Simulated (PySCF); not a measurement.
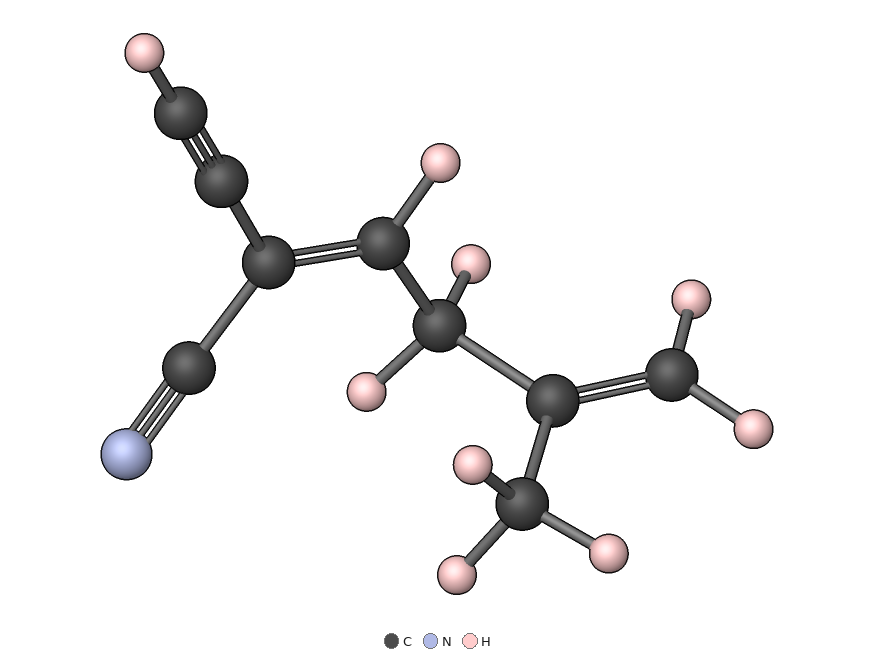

(Drawn from a calculation with PySCF.)

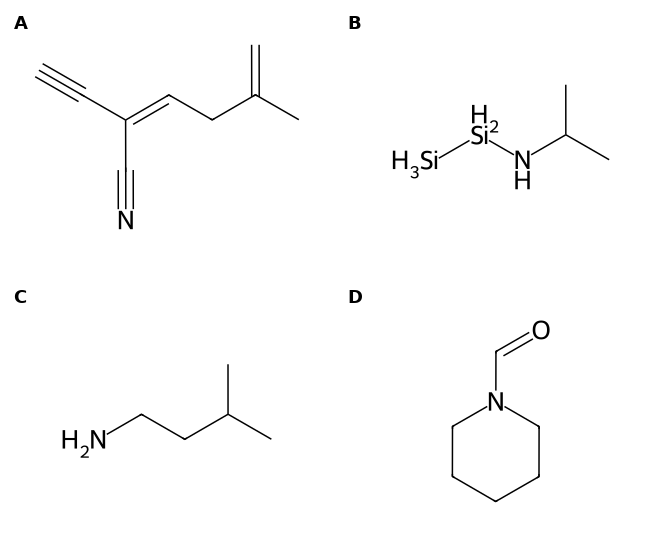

Which structural formula matches the 3D model?

A, `C#C/C(C#N)=C/CC(=C)C`.

Time and hardware: 4 timed runs behind this (inputs of 19 atoms) needed 34 s to 2.8 min of wall time each, on one thread (processor not recorded).
